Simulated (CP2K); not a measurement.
# 3-formylthiophene: bond lengths and angles

3-formylthiophene (C₅H₄OS), its geometry optimised with PBE in CP2K. Hydrogen atoms carry no label.

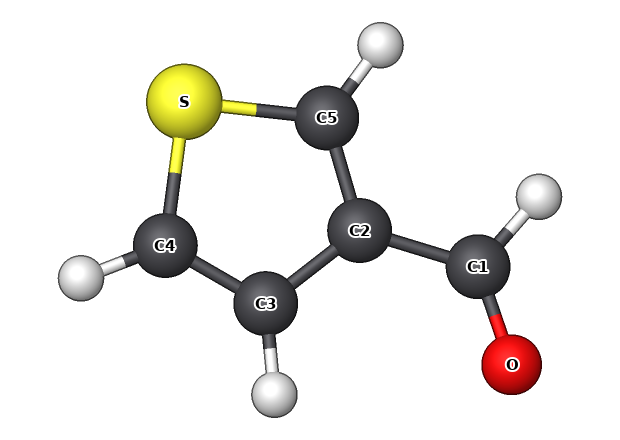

All atoms other than hydrogen lie in one plane, to within 0.01 Å. Among the bonds without hydrogen the shortest is an O–C bond with 1.228 Å, the longest a C–S bond with 1.728 Å.

| bond | length (Å) |
| --- | --- |
| O–C1 | 1.228 |
| C1–C2 | 1.468 |
| C2–C3 | 1.431 |
| C2–C5 | 1.388 |
| C3–C4 | 1.370 |
| C4–S | 1.728 |
| S–C5 | 1.705 |

| angle | degrees |
| --- | --- |
| O–C1–C2 | 124.8 |
| C1–C2–C3 | 125.5 |
| C1–C2–C5 | 122.4 |
| C3–C2–C5 | 112.1 |
| C2–C3–C4 | 112.3 |
| C3–C4–S | 111.6 |
| C4–S–C5 | 92.2 |
| C2–C5–S | 111.7 |

The run (CP2K, relaxation, PBE, C5H4OS, 11 atoms, basis TZV2P-MOLOPT) took 5.2 min on 2 threads of Arm Neoverse V1, shared host.
